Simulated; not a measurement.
# Relaxation around Bi on the Al site in AlN

Bi on the Al site in AlN, a crystal with space group F4̄3m: charge state +1, in a supercell of 54 atoms whose total spin moment was set to 1 μB. The atoms were relaxed with r²SCAN.

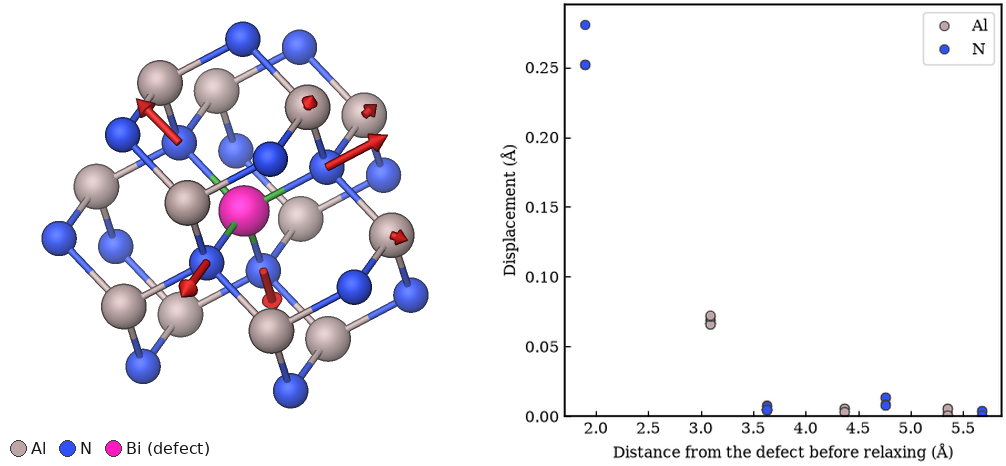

Left: the surroundings of the defect before relaxing, with arrows 5 times as long as the displacements. Right: how far each other atom moves.

The nearest neighbours of the Bi atom are four N. Their distance from it grows from 1.89 to 2.15 Å on average. The largest displacement of another atom is 0.28 Å; beyond 4.6 Å, half the shortest distance between a defect and its periodic image, no atom moves by more than 0.02 Å.

Run time: 2.1 min on 4 threads of Arm Neoverse V1, shared host (relaxation of atoms, r2SCAN, spin-polarised, Al26BiN27, 54 atoms, charge +1, k-mesh 1×1×1, cutoff 500 eV).
